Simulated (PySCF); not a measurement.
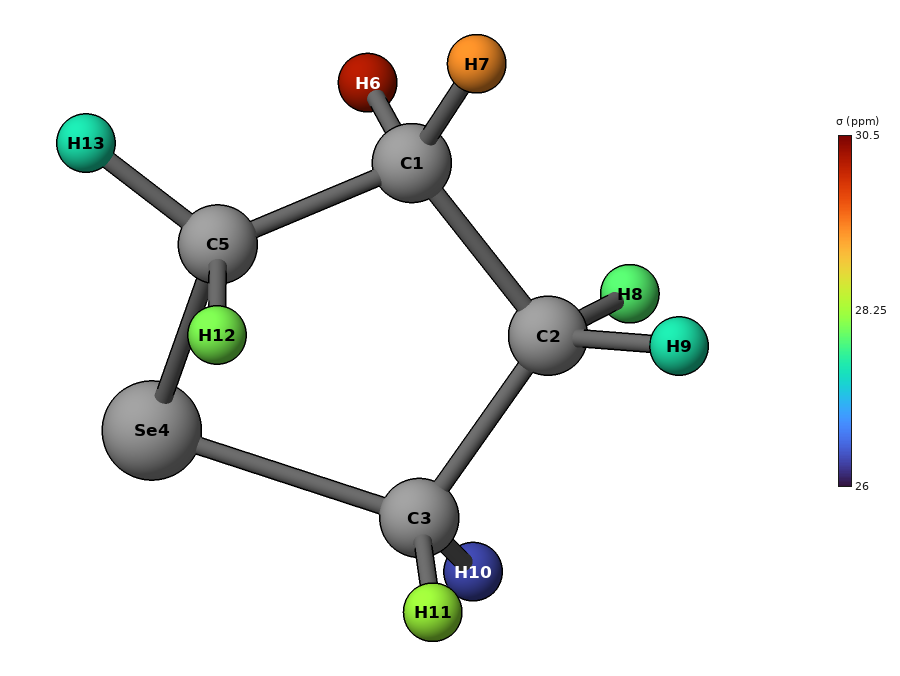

Atoms are coloured by their isotropic NMR shieldings (H only, the others grey). Geometry: a frame of a GFN2-xTB molecular-dynamics simulation, not a minimum. Method: GIAO PBE0/pcSseg-1 NMR shielding, non-relativistic, gas phase (PySCF 2.14.0).

**Which H atom is the most shielded (lowest chemical shift)?**

H6 (30.14 ppm).

**Which H atom is the least shielded (highest chemical shift)?**

H10 (26.37 ppm).

**How wide is the range of H shifts?**

3.77 ppm.

Give the isotropic NMR shieldings of the H atoms atom by atom.

```json
{"atom": "H6", "σ (ppm)": "30.14"}
{"atom": "H7", "σ (ppm)": "29.26"}
{"atom": "H8", "σ (ppm)": "27.90"}
{"atom": "H9", "σ (ppm)": "27.56"}
{"atom": "H10", "σ (ppm)": "26.37"}
{"atom": "H11", "σ (ppm)": "28.23"}
{"atom": "H12", "σ (ppm)": "28.07"}
{"atom": "H13", "σ (ppm)": "27.53"}
```

Timing: the PBE0/pcSseg-1 NMR shielding run behind this (13 atoms in its input) took 35 s on one thread (processor not recorded).
